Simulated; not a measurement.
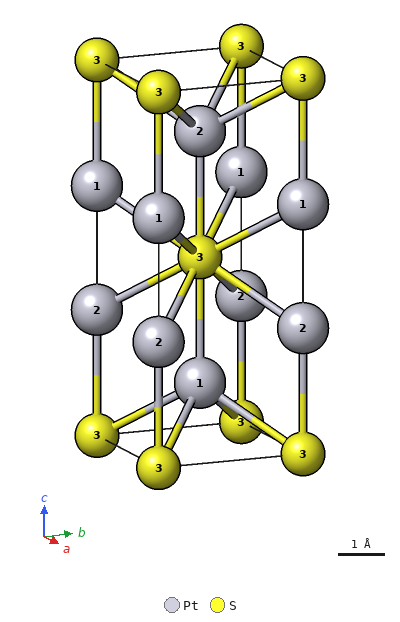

The input geometry (ball-and-stick view of the cell 2 times as large as that of the calculation, set on its symmetry axes, seen slightly off an axis; atoms are numbered from 1 in the order of the input).

## Run report: Pt2S, single-point calculation

System: Pt2S (I4/mmm, 3 atoms in the cell).
Method: DFT PBE, scalar-relativistic, plane waves, PAW, spin-polarised.

The structure was built on a prototype by a generator; it need not be a known phase. It belongs to a series of runs on one base structure; here: MoSi2 (C11b) type (I4/mmm, No. 139). Figures and captions count atoms from 1; the log counts them from 0 in places.

Input file:
```yaml
crystal:
  lattice:
    - [-1.7166289832, 1.7166289832, 4.2111054745]
    - [1.7166289832, -1.7166289832, 4.2111054745]
    - [1.7166289832, 1.7166289832, -4.2111054745]
  atoms:
    - { symbol: Pt, position: [0.665, 0.665, 0.0], spin: 1.0 }
    - { symbol: Pt, position: [0.335, 0.335, 0.0], spin: 1.0 }
    - { symbol: S, position: [0.0, 0.0, 0.0] }
basis:
  ecutwfc: 420
kpoints:
  mp_grid: { grid: [8, 8, 8] }
hamiltonian:
  xc: pbe
scf:
  occupations: { method: gaussian, width: 0.1 }
  lower_state_search: "off"
output:
  forces: true
  stress: true
  eigenvalues: true
  populations: true
magnetization:
  spin_polarized: true
```

Command:
```bash
dft run input.yaml --threads 1 --pin off --max-ram 2560MiB --backend cpu --events-out ev --progress --plain --runs-dir out
```

What the program printed:
```
basis.fft_grid_basis auto: the FFT boxes are laid along the combinations [[1, 0, 1], [0, 1, 1], [0, 0, 1]] of the cell's own vectors, 3.433, 3.433 and 4.861 Å long. The dense box has 24×24×36 points. Along the cell's own vectors, as sized, it would have 36×36×36, 2.25 times as many. Of the 16 symmetry operations that the crystal satisfies within crystal.symmetry.tolerance (time reversal apart; of a slab, those that keep its plane) the dense box along the cell's own vectors carries 16, and the one as laid loses 12 of those. basis.fft_grid_basis: typed keeps the cell's own vectors: state it where this run's energies or levels are differenced outside the engine with another run's, or held beside a run that keeps those vectors.
Engine: dft, x86_64-unknown-linux-gnu
Pseudopotentials: kind: paw
Pseudopotential: Pt, paw, valence charge 18, recommended cutoff 420 eV (normal), Pt.paw
Pseudopotential: S, paw, valence charge 6, recommended cutoff 420 eV (normal), S.paw
Functional definition: PBE
  parameter kappa = 0.804
  parameter beta = 0.06672455060314922
  exchange = pbe_x(kappa = kappa, mu = beta*pi^2/3)
  correlation = pbe_c(beta = beta)
Crystal: 3 atoms, lattice volume = 49.637 Å³
Basis set: ecut = 420 eV, 943 PW (Γ), FFT grids on a1+a3, a2+a3, a3, exchange–correlation on 48×48×72 points (8 copies of the dense FFT grid, shifted against one another)
Bands: 27, of which v1, the nominal top of the filled ones, is band 21 counted from 1 (20 counted from 0)
Symmetry: 16 space group operations
Space group: I4/mmm (ITA 139), of the structure as read, at distance tolerance 3.7e-5 Å
Magnetic group: BNS 139.531 (UNI 1191), of the structure as read, at distance tolerance 3.7e-5 Å
k-points: 59 of 512
Non-local potential: Pt, projectors of the file, l = 0: 3, l = 1: 2, l = 2: 2, l = 3: 1
Non-local potential: S, projectors of the file, l = 0: 2, l = 1: 2, l = 2: 2
PAW form: soft (Blöchl's): semilocal exchange-correlation on the pseudo side does not see the compensation charge
PAW one-centre angular grid: Pt, 590 points (default); XC on 64 Gauss nodes
PAW one-centre angular grid: S, 110 points (default); XC on 64 Gauss nodes
Initial density: superposition of atomic densities (chi_scale 0.1, normalization cell)
Starting moments: Σ|m| = 2 μB on 2 of 3 sites
Initial wavefunctions: pseudopotential atomic-orbital guess
Functional: x = pbe(κ = 0.804, μ = 0.2195149727645171), c = pbe(β = 0.06672455060314922)
SCF iter   1: F=—  HF=-25947.049984 eV  |F-HF|=—  |Δ(HF+E_count)|=         —  Δρ=5.87e-2 (↑5.87e-2 ↓2.70e-2)  dr2=2.43e0  dr2_m=4.71e-1  M=0.843 μB ∫|m|=0.848 μB  β_m=0.30  ethr=3.10e-3  ⟨swp⟩=5.5  Hψ=12958  notcnv=0
preconditioner: auto → Kerker (q_TF=auto, 2.653 Å⁻¹)  [metal: Δε(μ)=0.004 eV  Ē_g=8.574 eV  σ=0.100 eV  W_gap=0.02  n_scr=14 (ndim 8)  ℏωp=26.9 eV  f_vac=0.000  D(μ)=4.36/eV (n_scr^D=52)]
spin=Collinear: Kerker preconditioning applied to the charge; magnetization (m = ρ↑ − ρ↓) channel mixes plain (no charge-response kernel on spin).
SCF iter   2: F=—  HF=-25946.742024 eV  |F-HF|=—  |Δ(HF+E_count)|=   3.08e-1  Δρ=4.15e-2 (↑4.15e-2 ↓2.35e-2)  dr2=6.06e-1  dr2_m=3.69e-1  M=0.513 μB ∫|m|=0.527 μB  β_m=0.30  ethr=3.10e-3  ⟨swp⟩=2.0  Hψ=4644  notcnv=0  defer=125
SCF iter   3: F=—  HF=-25946.664389 eV  |F-HF|=—  |Δ(HF+E_count)|=   7.76e-2  Δρ=2.51e-2 (↑2.51e-2 ↓2.50e-2)  dr2=9.09e-2  dr2_m=2.60e-1  M=0.313 μB ∫|m|=0.340 μB  β_m=0.30  ethr=1.44e-3  ⟨swp⟩=2.1  Hψ=4649  notcnv=0  defer=138
SCF iter   4: F=—  HF=-25946.684531 eV  |F-HF|=—  |Δ(HF+E_count)|=   2.01e-2  Δρ=1.84e-2 (↑1.79e-2 ↓1.84e-2)  dr2=3.54e-3  dr2_m=1.49e-1  M=0.256 μB ∫|m|=0.281 μB  β_m=0.30  ethr=2.16e-4  ⟨swp⟩=2.3  Hψ=5759  notcnv=0  defer=148
SCF iter   5: F=—  HF=-25946.705346 eV  |F-HF|=—  |Δ(HF+E_count)|=   2.08e-2  Δρ=1.41e-2 (↑1.35e-2 ↓1.41e-2)  dr2=9.90e-4  dr2_m=8.65e-2  M=0.209 μB ∫|m|=0.230 μB  β_m=0.30  ethr=8.44e-6  ⟨swp⟩=2.3  Hψ=4336  notcnv=0  defer=148
SCF iter   6: F=—  HF=-25946.717461 eV  |F-HF|=—  |Δ(HF+E_count)|=   1.21e-2  Δρ=1.07e-2 (↑1.07e-2 ↓1.04e-2)  dr2=1.21e-4  dr2_m=5.07e-2  M=0.173 μB ∫|m|=0.190 μB  β_m=0.30  ethr=2.36e-6  ⟨swp⟩=2.5  Hψ=5247  notcnv=0  defer=148
SCF iter   7: F=—  HF=-25946.724903 eV  |F-HF|=—  |Δ(HF+E_count)|=   7.44e-3  Δρ=8.18e-3 (↑8.13e-3 ↓8.18e-3)  dr2=7.73e-5  dr2_m=3.02e-2  M=0.142 μB ∫|m|=0.156 μB  β_m=0.30  ethr=2.89e-7  ⟨swp⟩=2.3  Hψ=4847  notcnv=0  defer=148
Mixer restart at iter 7: flushing history
spin-set hold released at iteration 7 (site moments contracting): the magnetisation degrees of freedom join the quasi-Newton model from the next iteration; the mixer history was flushed
SCF iter   8: F=—  HF=-25946.729448 eV  |F-HF|=—  |Δ(HF+E_count)|=   4.54e-3  Δρ=6.36e-3 (↑6.32e-3 ↓6.36e-3)  dr2=5.22e-5  dr2_m=1.83e-2  M=0.117 μB ∫|m|=0.128 μB  β_m=0.63  ethr=1.84e-7  ⟨swp⟩=2.0  Hψ=4456  notcnv=0  defer=148
SCF iter   9: F=—  HF=-25946.737169 eV  |F-HF|=—  |Δ(HF+E_count)|=   7.72e-3  Δρ=6.87e-4 (↑6.87e-4 ↓6.37e-4)  dr2=5.24e-6  dr2_m=1.99e-4  M=0.018 μB ∫|m|=0.021 μB  β_m=0.82  ethr=1.24e-7  ⟨swp⟩=3.0  Hψ=6622  notcnv=0  defer=148
SCF iter  10: F=—  HF=-25946.737337 eV  |F-HF|=—  |Δ(HF+E_count)|=   1.69e-4  Δρ=1.95e-4 (↑1.70e-4 ↓1.95e-4)  dr2=2.64e-6  dr2_m=1.49e-5  M=0.005 μB ∫|m|=0.006 μB  β_m=0.91  ethr=1.25e-8  ⟨swp⟩=2.5  Hψ=6018  notcnv=0  defer=148
SCF iter  11: F=—  HF=-25946.737353 eV  |F-HF|=—  |Δ(HF+E_count)|=   1.54e-5  Δρ=4.72e-5 (↑4.72e-5 ↓2.95e-5)  dr2=3.86e-6  dr2_m=1.30e-7  M=0.000 μB ∫|m|=0.001 μB  β_m=0.77  ethr=6.30e-9  ⟨swp⟩=2.0  Hψ=5534  notcnv=0  defer=148
iter 12 did not close the SCF: its close was put off for a magnetic moment that had not settled (scf_convergence_deferred on its scf_iter line)
SCF iter  12: F=-25946.737352 eV  HF=-25946.737352 eV  |F-HF|=1.16e-8  |Δ(HF+E_count)|=   5.23e-7  Δρ=5.38e-6 (↑5.38e-6 ↓4.79e-6)  dr2=7.47e-9  dr2_m=1.07e-8  M=-0.000 μB ∫|m|=0.000 μB  β_m=0.88  ethr=2.38e-10  ⟨swp⟩=7.1  Hψ=13897  notcnv=0
iter 13 did not close the SCF: its close was put off for a magnetic moment that had not settled (scf_convergence_deferred on its scf_iter line)
SCF iter  13: F=-25946.737352 eV  HF=-25946.737352 eV  |F-HF|=1.35e-10  |Δ(HF+E_count)|=   1.75e-8  Δρ=6.86e-7 (↑6.86e-7 ↓6.07e-7)  dr2=8.53e-10  dr2_m=7.44e-11  M=0.000 μB ∫|m|=0.000 μB  β_m=0.94  ethr=1.78e-11  ⟨swp⟩=1.6  Hψ=9096  notcnv=0
SCF iter  14: F=-25946.737352 eV  HF=-25946.737352 eV  |F-HF|=4.00e-11  |Δ(HF+E_count)|=  1.46e-10  Δρ=2.03e-7 (↑2.03e-7 ↓2.00e-7)  dr2=1.17e-10  dr2_m=2.88e-12  M=-0.000 μB ∫|m|=0.000 μB  ethr=2.03e-12  ⟨swp⟩=1.0  Hψ=7450  notcnv=0
WARN: the starting moments were not kept: the SCF closed with an absolute magnetisation of 1.8e-6 μB, where they sum to 2 μB in size (2 sites). That is at most 0.1 of that sum. Measured as dr2_m measures the in/out step, that magnetisation stands 4.2e-13 eV from none, at or under the dr2_threshold of 1.0e-7 eV: it is no larger than a step whose dr2_m would equal this threshold. The system may hold no moment; this SCF shows only that its start led to no more than that. To try another start: raise the starting moments (crystal.atoms[].spin, magnetization.per_species, magnetization.initial_magnetization, or on a non-collinear deck that types none of these the spinor_matrix: blocks that start its atoms; where the total moment is fixed, keep their sum and leave initial_magnetization as it is; typed ones take the place of any that the run laid by itself, positive ones on a crystal's lanthanoids without a Hubbard term where scf.initial_density.shell_occupations: [] is typed) or, if the notice of its spin-set hold's release reads "site moments contracting" or "site moments show no strong build", lengthen the hold (scf.mixing.spin_hold: { on: { confirm: 4 } }). Each may lead to a state that holds a moment. A second SCF, from the converged charge density, with the starting moments and any scf.initial_density.shell_occupations laid on it anew, would have followed, and was not run: the deck does not ask for one (magnetization.retry_lost_moments is false, the default). To let it run, set magnetization.retry_lost_moments: true and run the deck again, where that key's refused combinations let it; where memory then withholds it, that run's warning says so.
SCF 1 converged in 14 iterations: F = -25946.737352 eV  dr2 = 1.17e-10
  greatest PAW one-centre occupation: 1.000 electrons in one spin orbital (limit 2), on the Pt atom at site 1 (counted from 0), in its partial waves of l = 0
```

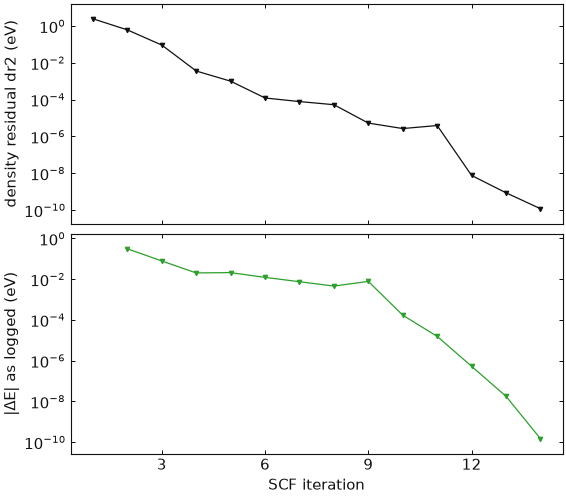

Convergence of the self-consistent field: density residual dr2 and size of the energy change against the SCF iteration. The residual falls almost steadily, with no more than small rises.

```
SCF converged after 14 iterations
Magnetization: -0.0000 μB (21.0000 up, 21.0000 down)
Absolute magnetization: 0.0000 μB (∫|ρ↑−ρ↓|, with the PAW one-centre terms)
Spin contamination: 0.0000 ħ² per cell (⟨S²⟩ above its minimum at these occupations)
Per-site moments (μB) at R_I (Å): [(-3.481734811397786e-7, 1.1464734654326252), (-3.481734809730621e-7, 1.1464734654326252), (-4.856239929346946e-7, 1.1538796964461056)]
Free energy (F): -25946.737352 eV
Harris-Foulkes:  -25946.737352 eV  (|F-HF|=4.00e-11)
Internal energy: -25946.724491 eV  (E = F + TS)
E sigma→0 (E₀):  -25946.730922 eV
Entropy (-TS):   -0.012861 eV (-4.287 meV/atom)
Fermi energy:    16.621130 eV
--- Per-component energies (eV) ---
  E_band       = -413.680793
  E_kinetic    = 1376.748959
  E_local      = -3916.849639  (includes V_loc(G=0)·N_el)
  E_nonlocal   = 431.896016
  E_hartree    = 1482.782705
  E_xc         = -617.126828
  E_vxc        = -688.442845  (∫ρ·V_xc dr)
  E_paw        = -19508.859927  (= ΣΔE_a)
  E_vpaw       = -582.598859  (= ΣTr[D̂ρ^β])
  E_aug_tail   = 0.000415  (compensation charges beyond the density's cutoff)
  E_ewald      = -5195.316192
  E_smearing   = -0.012861  (= −TS)
  E_closure    = -0.000000  (closes the sum)
  Σ components = -25946.737352   (vs F -25946.737352, Δ=0.00e0)
--- Forces (eV/Å), atoms counted from 1 ---
  atom   1  Pt    -0.00000000     0.00000000     0.17727859
  atom   2  Pt     0.00000000     0.00000000    -0.17727859
  atom   3  S      0.00000000     0.00000000    -0.00000000
  max |Σ_I F_I| component: 1.73e-17 eV/Å
--- Stress (GPa, compression-positive) ---
      -10.881201       0.000000       0.000000
        0.000000     -10.881201       0.000000
        0.000000       0.000000      -5.475992
  P = ⅓ Tr σ = -9.0795 GPa (-90.795 kbar)
--- Band table (eV; the first three rows and the last of 118) ---
  k-point 0 ↑: bands = ["-81.0852", "-81.0624", "-35.4660", "-35.3477", "-35.3477", "-35.2656", "-35.2295", "-35.2295", "2.1139", "10.4485", "12.4412", "12.5728", "12.5764", "12.5764", "13.6434", "14.1338", "14.4059", "14.4059", "14.4523", "16.2338", "17.6511", "17.6511", "17.6831", "20.9203", "23.9859", "23.9859", "24.1069"]
  k-point 1 ↑: bands = ["-81.0839", "-81.0636", "-35.4655", "-35.3530", "-35.3450", "-35.2544", "-35.2482", "-35.2293", "2.3451", "10.6879", "11.2331", "11.9904", "12.6082", "13.2968", "13.8275", "14.1114", "14.4411", "14.9539", "15.2414", "16.2503", "16.2696", "17.6304", "17.6983", "22.0289", "22.0329", "23.4067", "24.8860"]
  k-point 2 ↑: bands = ["-81.0805", "-81.0664", "-35.4611", "-35.3656", "-35.3325", "-35.2966", "-35.2336", "-35.2290", "2.8868", "10.8175", "11.1554", "11.1827", "13.0112", "13.1895", "13.3612", "13.4711", "14.4597", "14.6328", "15.4886", "16.3903", "17.7861", "17.8815", "18.0964", "21.6532", "21.8639", "22.3299", "25.8426"]
  k-point 58 ↓: bands = ["-81.0798", "-81.0679", "-35.3890", "-35.3589", "-35.3589", "-35.3440", "-35.2181", "-35.2181", "2.5700", "8.7238", "12.0290", "12.1560", "12.8746", "12.8746", "13.8595", "15.1228", "15.1660", "15.1660", "15.6708", "15.6708", "15.9039", "15.9112", "18.3213", "19.4005", "24.4615", "27.6122", "27.6122"]
--- Löwdin populations: 3 sites ---
  site symbol       q [e]    m [muB]
     0     Pt     17.7717    -0.0000
     1     Pt     17.7717    -0.0000
     2      S      6.1610    -0.0000
  spilling = 0.007039 (of n_electrons = 42.000000)
```

File populations.tsv:
```
# site	symbol	l	j	q_up	q_dn
# orbitals = lowdin
# n_electrons = 42.000000
# spilling = 0.007039
0	Pt	0_5S	-	0.995133	0.995133
0	Pt	0_6S	-	0.407652	0.407652
0	Pt	1_5P	-	2.998767	2.998767
0	Pt	2_5D	-	4.484283	4.484283
1	Pt	0_5S	-	0.995133	0.995133
1	Pt	0_6S	-	0.407652	0.407652
1	Pt	1_5P	-	2.998767	2.998767
1	Pt	2_5D	-	4.484283	4.484283
2	S	0_3S	-	0.967165	0.967165
2	S	1_3P	-	2.113335	2.113336
```

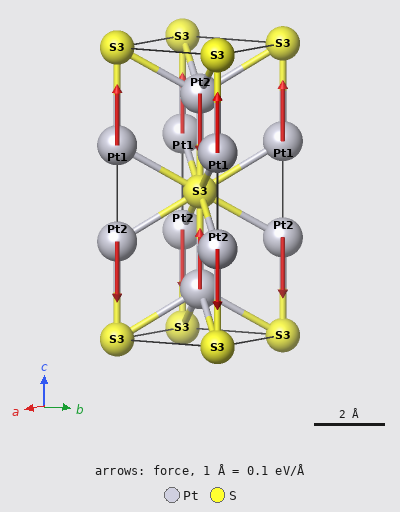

Forces on the atoms as red arrows (ball-and-stick view of the cell 2 times as large as that of the calculation, set on its symmetry axes, seen at an oblique angle; atoms are numbered from 1 in the order of the input). The largest act on Pt1, Pt2 (0.18 eV/Å). The geometry is not a stationary point of this energy.

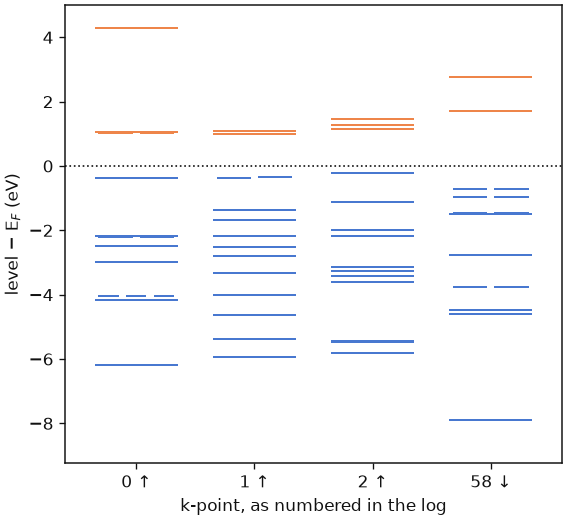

Kohn–Sham levels near the Fermi level (dotted) at the few k-points that the log prints; levels within 0.02 eV of each other stand side by side. The system is metallic on the full mesh.

Results in brief:

| quantity | value |
| --- | --- |
| outcome | converged |
| space group (tolerance 0.01 Å) | I4/mmm (139) |
| electrons treated | 42 |
| free energy | −25946.7374 eV |
| Fermi energy | 16.621 eV |
| gap on the k-point mesh | none (metallic) |
| net moment of the cell | 0.00 μB |
| integrated absolute moment | 0.00 μB |
| pressure | −9.08 GPa |
| largest force (length of the vector) | 0.177 eV/Å |
| hardware | 1 thread of Intel Xeon (Granite Rapids), 176 GiB of memory available, shared host |
| wall time | 12 s |
| peak memory | 0.42 GiB |

Remarks:

Warnings of the run: some starting moments were not kept. Spin–orbit coupling is left out, which matters for Pt. The cell is under a tension of 9.1 GPa at this level, so it is not at its equilibrium volume.
